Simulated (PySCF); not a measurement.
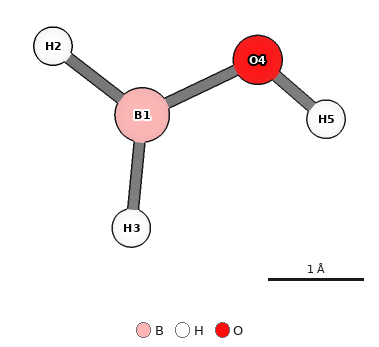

*The structure as given in the input (ball-and-stick view, seen on its broad side; atoms are numbered from 1 in the order of the input).*

# Frequency calculation, with input and output: BH3O

- system: BH3O
- method: RKS PBE0-D4/def2-TZVP, density fitting (PySCF 2.14.0)

The geometry comes from this level: PBE0-D4/def2-TZVP.

**Input file**
```python
import json, numpy as np
from pyscf import gto, scf, dft, mp, cc
EV, BOHR = 27.211386245988, 0.529177210903
mol = gto.M(atom="""
B 0.464232 0.618406 -0.788146
H 1.213193 -0.205306 -1.225149
H 0.409231 1.737813 -1.222051
O -0.332188 0.236776 0.229948
H -0.913638 0.934079 0.543786
""", basis="def2-tzvp", charge=0, spin=0, max_memory=8670, verbose=0)
def mean_field(mol, dm=None):
    mf = dft.RKS(mol, xc="pbe0").density_fit()
    mf.conv_tol = 1e-9; mf.grids.level = 4
    mf.kernel(dm0=dm)
    if not mf.converged: mf = mf.newton().run(mf.mo_coeff, mf.mo_occ)
    assert mf.converged
    return mf
def d4(mol):
    from pyscf.dispersion.dftd4 import DFTD4Dispersion
    real = gto.M(atom=[(mol.atom_pure_symbol(i), mol.atom_coord(i)) for i in range(5)], unit='B', charge=mol.charge, spin=None, basis='def2-svp', verbose=0)
    r = DFTD4Dispersion(real, xc="pbe0", atm=True).get_dispersion(grad=True); return r["energy"], r["gradient"]
def energy_and_gradient(mol, dm=None):
    mf = mean_field(mol, dm); e, g = d4(mol)
    return mf, (mf.e_tot + e) * EV, (mf.nuc_grad_method().kernel()[:5] + g) * EV / BOHR
out = {}
from pyscf.hessian import thermo
mf = mean_field(mol); n = mol.natm; h = mf.Hessian().kernel(); x0 = mol.atom_coords()
for i in range(n):
    for a in range(3):
        g = []
        for s in (1, -1):
            x = x0.copy(); x[i, a] += s * 0.005; g.append(d4(mol.set_geom_(x, unit='B', inplace=False))[1])
        h[i, :, a, :] += (g[0] - g[1]) / 0.01
for i in range(n): h[i, i] -= h[i].sum(0)  # translational sum rule: the analytic Hessian lacks the grid's response
w = thermo.harmonic_analysis(mol, h, imaginary_freq=False)['freq_wavenumber']; r = w[w > 0] * 1.239842e-4; T = [298.15, 498.15, 698.15, 898.15]
print("Vibrations: " + " ".join(f"{a:.2f}" for a in w) + f" cm⁻¹, zero-point energy {r.sum() / 2:.6f} eV")
A = [r.sum() / 2 + 8.617333e-5 * t * np.log(1 - np.exp(-r / 8.617333e-5 / t)).sum() for t in T]
out.update(energy=(mf.e_tot + d4(mol)[0]) * EV, converged=True, hessian=(h.transpose(0, 2, 1, 3).reshape(3 * n, -1) * EV / BOHR**2).round(5).tolist(), temperatures=T, free_energy=A)
out['s2'] = mf.spin_square()[0]; out['nelec'] = mol.nelec
print(f"Total energy {out['energy']:.6f} eV, <S^2> {out['s2']:.4f}")
json.dump(out, open("out.json", "w"), default=float)
```

Launched with:
```bash
OMP_NUM_THREADS=4 python run.py
```

**Log**
```
Vibrations: 782.94 884.16 1052.94 1173.09 1183.01 1386.25 2553.65 2656.79 3875.10 cm⁻¹, zero-point energy 0.963849 eV
Total energy -2770.864215 eV, <S^2> 0.0000
```

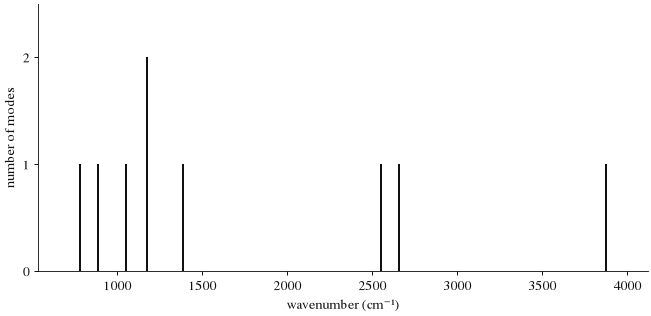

*Harmonic vibrational wavenumbers from the force constants; neighbouring modes closer than 14 cm⁻¹ are counted in one stick.*

9 modes from 783 to 3875 cm⁻¹, none imaginary.

**Key numbers**

- outcome: converged
- total energy: −2770.8642 eV
- hardware: 4 threads of Intel Xeon @ 2.50GHz, 180 GiB of memory available, shared host
- wall time: 49 s (CPU time 2.1 min)
- peak memory: 1.1 GiB
